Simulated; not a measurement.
## Run report: Si$_{2}$H$_{4}$OF$_{2}$, geometry relaxation

Si$_{2}$H$_{4}$OF$_{2}$, computed with RKS r2SCAN-D4/def2-SVP.

The input holds or restrains some coordinates. It belongs to a series of runs on one base structure; here: pulled along the bonds that form and break, towards end A. Figures and captions count atoms from 1; the log counts them from 0 in places.

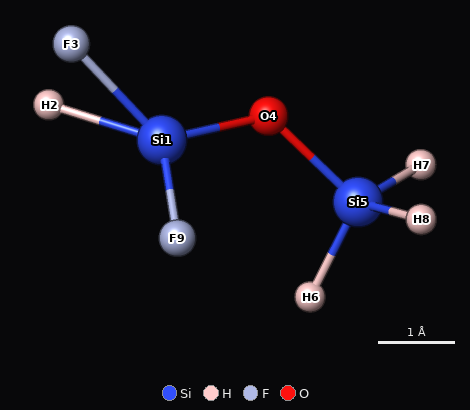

**Figure 1.** The structure as given in the input (ball-and-stick view, seen at a tilt; atoms are numbered from 1 in the order of the input).

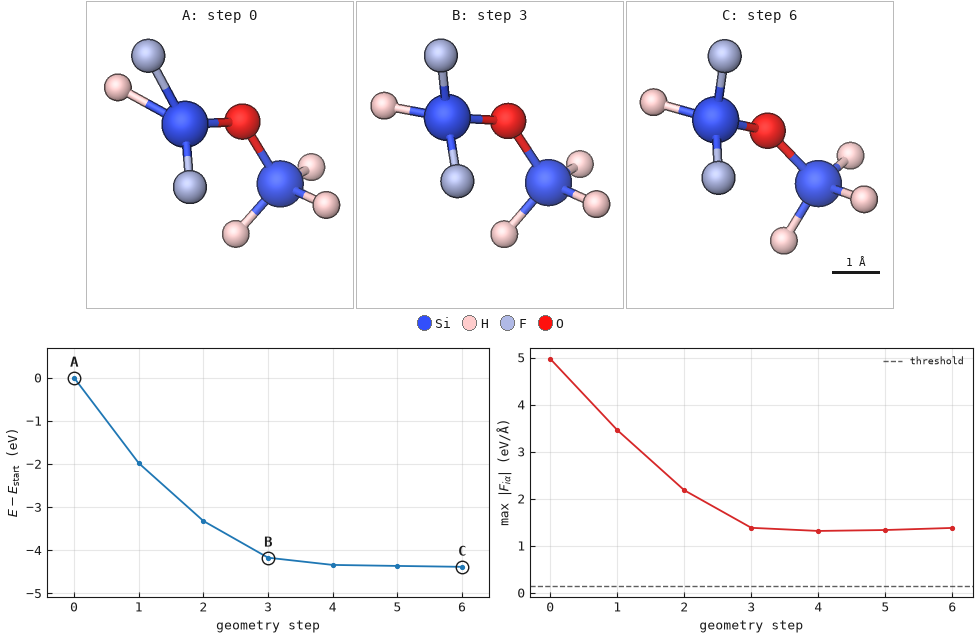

**Figure 2.** Frames of the restrained relaxation (ball-and-stick view, seen at a tilt) above the curves, on which the letters mark them (the first geometry is step 0 here and step 1 in the log).

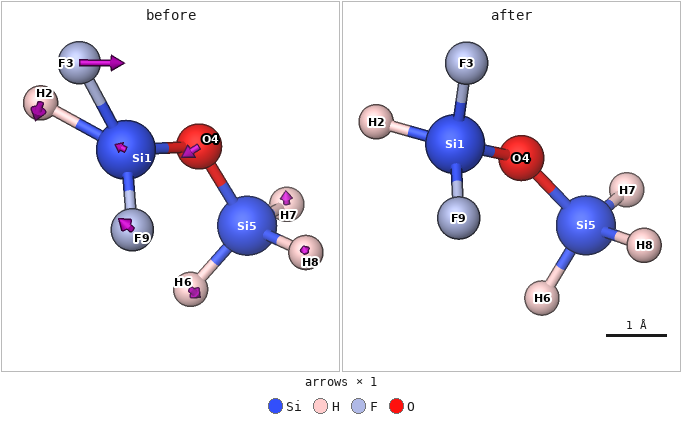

**Figure 3.** Before (left) and after (right) the restrained relaxation, at one scale (ball-and-stick view, seen at a tilt). The pink arrows give the displacements, at true length. The largest move after the best rigid fit is that of F3, 0.79 Å. Largest moves by element: F 0.79 Å, H 0.39 Å, O 0.37 Å, Si 0.22 Å. Among the contacts that change: Si1–H2 1.660 → 1.444 Å, Si1–F3 1.790 → 1.588 Å, Si1–O4 1.679 → 1.621 Å, Si5–H6 1.460 → 1.489 Å. Among the angles that change: H2–Si1–F3 43.3° → 91.5°, Si1–O4–Si5 125.0° → 142.1°, F3–Si1–F9 122.7° → 110.5°. Over 6 geometry steps the energy falls by 4.385 eV. The largest force component goes from 5 to 1.4 eV/Å. (Atoms are counted from 1 in the order of the input.)

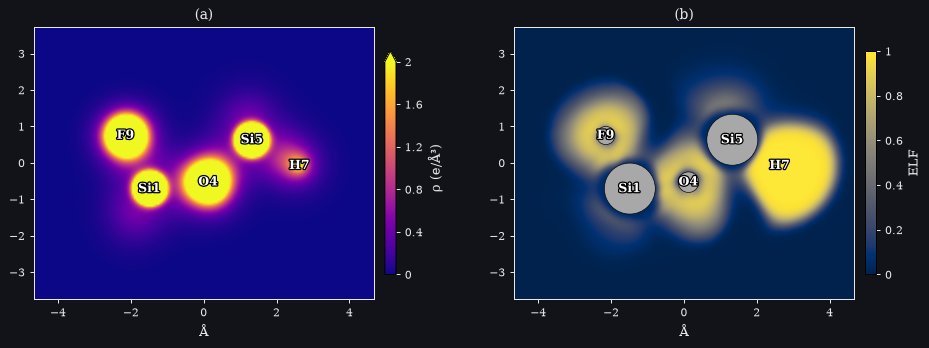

**Figure 4.** (a) total electron density; (b) ELF on the plane of atoms O4, Si5 and H7. Grey discs, where drawn, cover atomic cores. Si–O (1.67 Å): ρ at the midpoint is about 0.98 e/Å³; the ELF peaks at about 0.90 between the atoms.

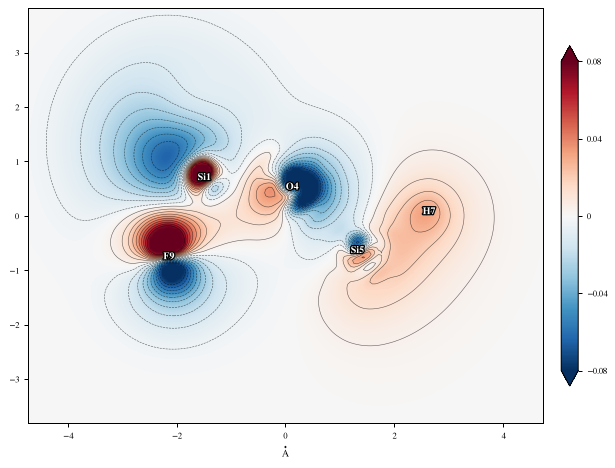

**Figure 5.** One frontier orbital on the plane of atoms Si1, O4 and Si5 (values in Å⁻³ᐟ²; the overall sign is arbitrary). The HOMO, at −8.35 eV. By Hirshfeld shares it lies mainly on O4 (30 %), Si5 (20 %), H6 (15 %) and H8 (15 %).

The input and output of the run follow.

Input:
```yaml
crystal:
  periodic: [false, false, false]
  atoms:
    - { symbol: Si, position_ang: [0.0, 0.0, 0.0] }
    - { symbol: H, position_ang: [0.8854, 0.0, 1.4041] }
    - { symbol: F, position_ang: [1.7331, 0.0, 0.448] }
    - { symbol: O, position_ang: [-0.7913, 1.3709, -0.5594] }
    - { symbol: Si, position_ang: [-2.4002, 1.4263, -1.0396] }
    - { symbol: H, position_ang: [-3.2124, 0.6421, -0.1138] }
    - { symbol: H, position_ang: [-2.862, 2.8114, -1.0378] }
    - { symbol: H, position_ang: [-2.5267, 0.8736, -2.385] }
    - { symbol: F, position_ang: [-0.7489, -1.2974, -0.5295] }
basis:
  gaussian: { orbitals: def2-SVP }
hamiltonian:
  xc: r2scan
  dispersion: d4
relax:
  f_tol: 0.15
  max_steps: 25
  restrain:
    - { distance: [1, 2], at: 2.12, k: 30.0 }
    - { distance: [0, 1], at: 1.46, k: 30.0 }
    - { distance: [0, 2], at: 1.59, k: 30.0 }
output:
  orbitals: {}
```

Launch command:
```bash
dft run input.yaml --threads 4 --pin off --max-ram 5120MiB --backend cpu --events-out ev --progress --plain --runs-dir out
```

What the program printed:
```
The last accepted step is kept in [file] (removed where the run ends without a failure and the disk answers)
Engine: dft, aarch64-unknown-linux-gnu
Functional definition: r2SCAN
  parameter k0 = 0.174
  parameter k1 = 0.065
  parameter a1 = 4.9479
  exchange = r2scan_x(k0 = k0, k1 = k1, a1 = a1)
  correlation = r2scan_c
1063 factors; their error is unknown
mean field evaluation 1: about -23280.2790 eV, gradient 6.1e1 eV
mean field evaluation 2: about -23258.8848 eV, gradient 1.2e2 eV
mean field evaluation 4: about -23286.3436 eV, gradient 8.5e0 eV
mean field evaluation 8: about -23286.4628 eV, gradient 1.6e-1 eV
mean field evaluation 16: about -23286.3788 eV, gradient 1.1e-4 eV
mean field -23286.37884498 eV, -855.7586384787 hartree, gradient 1.3e-5 eV, S^2 0.000000; 0 other end points of the search recorded, 0 dependent functions left out
the calculation of the forces begins
reference -23286.37885577 eV, -855.7586388750 hartree; 29, 29 occupied and 69, 69 virtual orbitals, 1063 factors
relax step   1: F+E_penalty+E_count = -23286.42373166 eV  Δ(F+E_penalty+E_count) = +0.000e0 eV  max|allowed force component| = 4.973e0 eV/Å  E_restraint = 11.84010469 eV  max|allowed force component, restraints' pulls added| = 2.441e1 eV/Å  Δτ_max = 0.0000 Å  (28 SCF iters, accepted)
  distance H 1 - F 2 = 1.2778 Å
  distance Si 0 - H 1 = 1.6599 Å
  distance Si 0 - F 2 = 1.7901 Å
these checks for a lower state are left out or cut short: starts, cluster_reference, orbital_swaps, neighbouring_geometries, increment
1063 factors; their error is unknown
mean field -23288.35989209 eV, -855.8314406172 hartree, gradient 1.3e-5 eV, S^2 0.000000; 0 other end points of the search recorded, 0 dependent functions left out
the calculation of the forces begins
reference -23288.35990251 eV, -855.8314410000 hartree; 29, 29 occupied and 69, 69 virtual orbitals, 1063 factors
relax step   2: F+E_penalty+E_count = -23288.40440256 eV  Δ(F+E_penalty+E_count) = -1.981e0 eV  max|allowed force component| = 3.458e0 eV/Å  E_restraint = 4.25497817 eV  max|allowed force component, restraints' pulls added| = 1.502e1 eV/Å  Δτ_max = 0.1948 Å  (34 SCF iters, accepted)
  distance H 1 - F 2 = 1.6312 Å
  distance Si 0 - H 1 = 1.5573 Å
  distance Si 0 - F 2 = 1.7778 Å
these checks for a lower state are left out or cut short: starts, cluster_reference, orbital_swaps, neighbouring_geometries, increment
1063 factors; their error is unknown
mean field evaluation 32: about -23289.7008 eV, gradient 2.2e-4 eV
mean field -23289.70078845 eV, -855.8807176494 hartree, gradient 9.7e-6 eV, S^2 0.000000; 0 other end points of the search recorded, 0 dependent functions left out
the calculation of the forces begins
reference -23289.70079866 eV, -855.8807180247 hartree; 29, 29 occupied and 69, 69 virtual orbitals, 1063 factors
relax step   3: F+E_penalty+E_count = -23289.74568146 eV  Δ(F+E_penalty+E_count) = -1.341e0 eV  max|allowed force component| = 2.179e0 eV/Å  E_restraint = 0.62743264 eV  max|allowed force component, restraints' pulls added| = 5.731e0 eV/Å  Δτ_max = 0.1949 Å  (35 SCF iters, accepted)
  distance H 1 - F 2 = 1.9606 Å
  distance Si 0 - H 1 = 1.5135 Å
  distance Si 0 - F 2 = 1.7064 Å
these checks for a lower state are left out or cut short: starts, cluster_reference, orbital_swaps, neighbouring_geometries, increment
1063 factors; their error is unknown
mean field -23290.55200527 eV, -855.9119992905 hartree, gradient 9.1e-6 eV, S^2 0.000000; 0 other end points of the search recorded, 0 dependent functions left out
the calculation of the forces begins
reference -23290.55201544 eV, -855.9119996641 hartree; 29, 29 occupied and 69, 69 virtual orbitals, 1063 factors
relax step   4: F+E_penalty+E_count = -23290.59720059 eV  Δ(F+E_penalty+E_count) = -8.515e-1 eV  max|allowed force component| = 1.381e0 eV/Å  E_restraint = 0.02770035 eV  max|allowed force component, restraints' pulls added| = 1.200e0 eV/Å  Δτ_max = 0.1948 Å  (36 SCF iters, accepted)
  distance H 1 - F 2 = 2.1559 Å
  distance Si 0 - H 1 = 1.4747 Å
  distance Si 0 - F 2 = 1.6086 Å
these checks for a lower state are left out or cut short: starts, cluster_reference, orbital_swaps, neighbouring_geometries, increment
1063 factors; their error is unknown
mean field -23290.71947078 eV, -855.9181535345 hartree, gradient 8.8e-6 eV, S^2 0.000000; 0 other end points of the search recorded, 0 dependent functions left out
the calculation of the forces begins
reference -23290.71948086 eV, -855.9181539051 hartree; 29, 29 occupied and 69, 69 virtual orbitals, 1063 factors
relax step   5: F+E_penalty+E_count = -23290.76457131 eV  Δ(F+E_penalty+E_count) = -1.674e-1 eV  max|allowed force component| = 1.315e0 eV/Å  E_restraint = 0.03719550 eV  max|allowed force component, restraints' pulls added| = 4.855e-1 eV/Å  Δτ_max = 0.2000 Å  (34 SCF iters, accepted)
  distance H 1 - F 2 = 2.1689 Å
  distance Si 0 - H 1 = 1.4521 Å
  distance Si 0 - F 2 = 1.5951 Å
these checks for a lower state are left out or cut short: starts, cluster_reference, orbital_swaps, neighbouring_geometries, increment
1063 factors; their error is unknown
mean field -23290.74286002 eV, -855.9190130732 hartree, gradient 8.9e-6 eV, S^2 0.000000; 0 other end points of the search recorded, 0 dependent functions left out
the calculation of the forces begins
reference -23290.74287017 eV, -855.9190134463 hartree; 29, 29 occupied and 69, 69 virtual orbitals, 1063 factors
relax step   6: F+E_penalty+E_count = -23290.78804367 eV  Δ(F+E_penalty+E_count) = -2.347e-2 eV  max|allowed force component| = 1.334e0 eV/Å  E_restraint = 0.03985639 eV  max|allowed force component, restraints' pulls added| = 1.982e-1 eV/Å  Δτ_max = 0.1184 Å  (28 SCF iters, accepted)
  distance H 1 - F 2 = 2.1701 Å
  distance Si 0 - H 1 = 1.4477 Å
  distance Si 0 - F 2 = 1.5894 Å
these checks for a lower state are left out or cut short: starts, cluster_reference, orbital_swaps, neighbouring_geometries, increment
1063 factors; their error is unknown
mean field evaluation 64: about -23290.7636 eV, gradient 9.7e-6 eV
mean field -23290.76360235 eV, -855.9197753399 hartree, gradient 9.7e-6 eV, S^2 0.000000; 0 other end points of the search recorded, 0 dependent functions left out
the calculation of the forces begins
reference -23290.76361250 eV, -855.9197757128 hartree; 29, 29 occupied and 69, 69 virtual orbitals, 1063 factors
relax step   7: F+E_penalty+E_count = -23290.80887644 eV  Δ(F+E_penalty+E_count) = -2.083e-2 eV  max|allowed force component| = 1.379e0 eV/Å  E_restraint = 0.04811303 eV  max|allowed force component, restraints' pulls added| = 5.785e-2 eV/Å  Δτ_max = 0.1368 Å  (29 SCF iters, accepted)
  distance H 1 - F 2 = 2.1744 Å
  distance Si 0 - H 1 = 1.4445 Å
  distance Si 0 - F 2 = 1.5879 Å
1063 factors; their error is unknown
mean field -23290.76360235 eV, -855.9197753399 hartree, gradient 9.7e-6 eV, S^2 0.000000; 1 other end points of the search recorded, 0 dependent functions left out
the calculation of the forces begins
reference -23290.76361250 eV, -855.9197757128 hartree; 29, 29 occupied and 69, 69 virtual orbitals, 1063 factors
Total energy: -23290.80888659 eV, -855.9214395048 hartree
Atom 0 at     0.112595    -0.005212     0.197345 Å, force     0.232657    -0.060891     0.449073 eV/Å
Atom 1 at     0.532839    -0.043265     1.578787 Å, force    -0.920296    -0.167600     0.954178 eV/Å
Atom 2 at     1.603982     0.232775    -0.293259 Å, force     0.721309     0.184443    -1.378858 eV/Å
Atom 3 at    -0.904866     1.167181    -0.269993 Å, force     0.028063     0.001046     0.027645 eV/Å
Atom 4 at    -2.386834     1.413355    -1.009323 Å, force    -0.029077     0.023854    -0.043098 eV/Å
Atom 5 at    -3.447965     0.745552    -0.205845 Å, force    -0.033585     0.012579     0.006774 eV/Å
Atom 6 at    -2.614376     2.880868    -1.061243 Å, force    -0.020421    -0.009246    -0.001529 eV/Å
Atom 7 at    -2.367712     0.840614    -2.384286 Å, force     0.002530     0.013300    -0.003481 eV/Å
Atom 8 at    -0.450665    -1.404968    -0.365183 Å, force     0.018820     0.002516    -0.010704 eV/Å
Dipole moment:    -0.359616     0.153567     0.045594 e Å
```

Trajectory as extended XYZ (Å, eV, eV/Å), 7 frames, from step=1 to step=7:
```
9
Properties=species:S:1:pos:R:3:forces:R:3 step=1 energy=-23286.42373
Si    0.0000    0.0000    0.0000   -0.1696   1.8629   4.9729
H     0.8854    0.0000    1.4041   -3.5130  -0.0611   1.2024
F     1.7331    0.0000    0.4480    2.9088   0.0512  -3.9983
O    -0.7913    1.3709   -0.5594    1.1953  -1.0325  -0.4943
Si   -2.4002    1.4263   -1.0396    0.0143   0.1146  -0.1239
H    -3.2124    0.6421   -0.1138   -0.3125  -0.3265   0.3974
H    -2.8620    2.8114   -1.0378   -0.0309   0.5297   0.0436
H    -2.5267    0.8736   -2.3850   -0.0570  -0.2283  -0.5567
F    -0.7489   -1.2974   -0.5295   -0.0355  -0.9100  -1.4431
9
Properties=species:S:1:pos:R:3:forces:R:3 step=2 energy=-23288.40440
Si    0.0297    0.0067    0.1004    2.3414   1.3667   2.4907
H     0.7264   -0.0011    1.4932   -3.2479  -0.0721   0.6505
F     1.7999    0.0028    0.2650   -0.8277   0.0297  -3.4583
O    -0.7668    1.3490   -0.5603    1.0181  -1.4427   0.5116
Si   -2.3895    1.4241   -1.0384    0.2358  -0.0088  -0.0723
H    -3.2152    0.6385   -0.1092   -0.1769  -0.2172   0.2924
H    -2.8598    2.8172   -1.0369    0.0970   0.3415   0.0683
H    -2.5270    0.8706   -2.3920   -0.0045  -0.1499  -0.3671
F    -0.7207   -1.2807   -0.5348    0.5647   0.1528  -0.1159
9
Properties=species:S:1:pos:R:3:forces:R:3 step=3 energy=-23289.74568
Si    0.1158    0.0184    0.1379    1.4055   0.8560   0.6719
H     0.5550   -0.0026    1.5861   -2.1538  -0.0459   0.1021
F     1.8215    0.0048    0.0895   -1.8355   0.0495  -2.1793
O    -0.7462    1.3224   -0.5395    0.8566  -1.2753   0.7381
Si   -2.3775    1.4191   -1.0353    0.5318  -0.1523   0.1081
H    -3.2176    0.6349   -0.1044   -0.0917  -0.1273   0.1851
H    -2.8547    2.8211   -1.0348    0.2103   0.1666   0.0779
H    -2.5253    0.8683   -2.3974    0.0553  -0.0884  -0.2185
F    -0.6940   -1.2596   -0.5151    1.0214   0.6171   0.5146
9
Properties=species:S:1:pos:R:3:forces:R:3 step=4 energy=-23290.59720
Si    0.1446    0.0341    0.1653   -0.5280   0.6560   0.0528
H     0.4053    0.0008    1.6164   -1.2286  -0.0308   0.2567
F     1.7343    0.0423   -0.0806    0.0139   0.0509  -1.3811
O    -0.7291    1.2965   -0.5057    0.4040  -0.6826   0.4957
Si   -2.3499    1.3980   -1.0255    0.4687  -0.0136   0.1635
H    -3.2098    0.6241   -0.0892   -0.0129  -0.0517   0.0338
H    -2.7925    2.8203   -1.0164    0.1780  -0.0091   0.0464
H    -2.4939    0.8596   -2.4031    0.0731  -0.0474  -0.0337
F    -0.6319   -1.2489   -0.4742    0.6316   0.1283   0.3660
9
Properties=species:S:1:pos:R:3:forces:R:3 step=5 energy=-23290.76457
Si    0.0927    0.0161    0.1642    0.3284   0.2032   0.4664
H     0.4007    0.0132    1.5833   -1.0674  -0.0668   0.7486
F     1.6426    0.1444   -0.1900    0.5535  -0.0069  -1.3147
O    -0.7799    1.2568   -0.4540    0.0716  -0.4855   0.0949
Si   -2.3567    1.4080   -1.0276    0.1078   0.0813   0.0853
H    -3.2534    0.6241   -0.1283   -0.0586   0.0380  -0.0542
H    -2.6913    2.8574   -0.9807   -0.0352  -0.0632  -0.0270
H    -2.4448    0.8867   -2.4198   -0.0066   0.0164   0.0115
F    -0.5329   -1.3799   -0.3601    0.1064   0.2835  -0.0109
9
Properties=species:S:1:pos:R:3:forces:R:3 step=6 energy=-23290.78804
Si    0.0993    0.0147    0.1871    0.2771  -0.0331   0.3664
H     0.4681   -0.0411    1.5860   -1.0168  -0.1027   0.8699
F     1.6214    0.1817   -0.2387    0.7318   0.1306  -1.3345
O    -0.8326    1.2376   -0.3497    0.0674  -0.1982   0.0813
Si   -2.3647    1.4077   -1.0122   -0.0517   0.0966  -0.0738
H    -3.3395    0.6826   -0.1512   -0.0568   0.0177   0.0055
H    -2.6657    2.8637   -1.0515   -0.0186  -0.0373   0.0234
H    -2.4033    0.8457   -2.3921    0.0342  -0.0039   0.0252
F    -0.5061   -1.3657   -0.3906    0.0334   0.1302   0.0365
9
Properties=species:S:1:pos:R:3:forces:R:3 step=7 energy=-23290.80888
Si    0.1126   -0.0052    0.1973    0.2327  -0.0609   0.4491
H     0.5328   -0.0433    1.5788   -0.9203  -0.1676   0.9542
F     1.6040    0.2328   -0.2933    0.7213   0.1844  -1.3789
O    -0.9049    1.1672   -0.2700    0.0281   0.0010   0.0276
Si   -2.3868    1.4134   -1.0093   -0.0291   0.0239  -0.0431
H    -3.4480    0.7456   -0.2058   -0.0336   0.0126   0.0068
H    -2.6144    2.8809   -1.0612   -0.0204  -0.0092  -0.0015
H    -2.3677    0.8406   -2.3843    0.0025   0.0133  -0.0035
F    -0.4507   -1.4050   -0.3652    0.0188   0.0025  -0.0107
```

Key numbers:

```csv
quantity,value
outcome,converged under the restraints of the input
total energy,−23290.8089 eV
mean-field energy,−23290.7636 eV
"largest force (length of the vector) at the end, held atoms and coordinates included",1.567 eV/Å
hardware,"4 threads of Arm Neoverse V1, 24 GiB of memory available, shared host"
wall time,16 s (CPU time 57 s)
peak memory,0.17 GiB
```
